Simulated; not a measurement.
# The band structure of As

A single layer of As with a hexagonal cell, 1.4 Å from its lowest to its highest nuclei, a = 3.544 Å in the plane. The plot shows bands calculated with the PBEsol functional (a plane-wave cutoff of 420 eV and 12 × 12 × 1 k-points). Dots are the computed points. Zero is the top of the valence band.

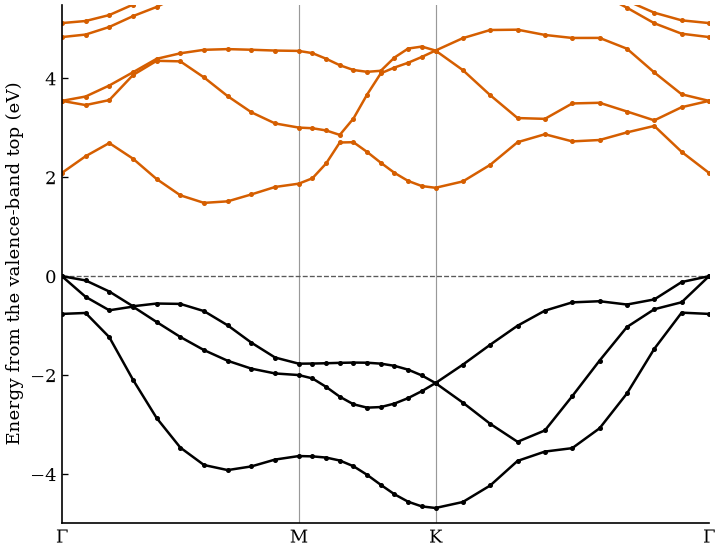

**Where on the path is the highest filled state?** At Γ.

**Where does the lowest empty state lie?** Between M and Γ (about 40 % of the way from M).

**Is the gap on this path direct, and how large is it?** Indirect, 1.48 eV; the smallest vertical gap is 2.09 eV.

Gaps from PBEsol tend to fall short of measured ones, often by a third or more. The run leaves out spin–orbit coupling, which splits some of these bands by up to a few tenths of an eV.

Cost of the run (SCF and bands, PBEsol, As, 2 atoms, k-mesh 12×12×1, cutoff 420 eV): 14 s of wall time on 12 threads of Arm Neoverse V2, shared host.
